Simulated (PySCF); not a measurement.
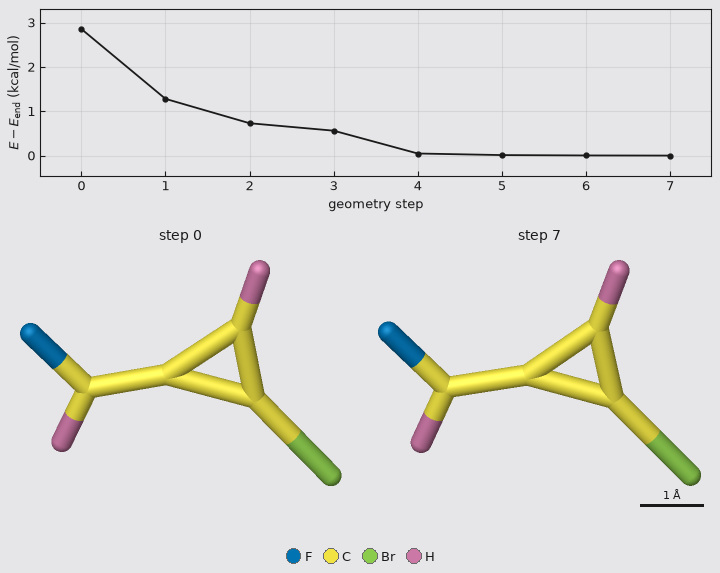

First and last geometry of a relaxation of C$_{4}$H$_{2}$BrF, with the history of the run. A stick model, seen at a tilt.

The start comes from GFN2-xTB. Its atoms were then displaced at random by about 0.01 Å.

All numbers below come from PBE0-D3(BJ)/def2-SVP geometry optimisation, gas phase (PySCF). 

> What do the curves and the structures tell?

It converged. Over 7 geometry steps the energy falls by 2.85 kcal/mol. The largest moves after the best rigid fit, 0.032 Å, are those of C atoms. Largest moves by element: C 0.032 Å, F 0.030 Å, H 0.017 Å, Br 0.010 Å. Near-neighbour distances that change, for instance: C–C 1.509 → 1.457 Å, C–C 1.467 → 1.435 Å, C–C 1.294 → 1.324 Å, C–H 1.061 → 1.086 Å. Among the angles between lasting bonds that change: C–C–H 153.1° → 150.5°, C–C–H 144.9° → 147.5°, C–C–C 155.0° → 152.9°.

```json
{"step": "0", "E − E(0), kcal/mol": "0.00"}
{"step": "1", "E − E(0), kcal/mol": "-1.58"}
{"step": "2", "E − E(0), kcal/mol": "-2.12"}
{"step": "3", "E − E(0), kcal/mol": "-2.29"}
{"step": "4", "E − E(0), kcal/mol": "-2.81"}
{"step": "5", "E − E(0), kcal/mol": "-2.84"}
{"step": "6", "E − E(0), kcal/mol": "-2.85"}
{"step": "7", "E − E(0), kcal/mol": "-2.85"}
```

Run time: the PBE0-D3(BJ)/def2-SVP geometry optimisation behind this (8 atoms in its input) needed 38 s of wall time on one thread of Arm Neoverse V1, with a peak memory of 0.44 GiB. The host was shared with other jobs.
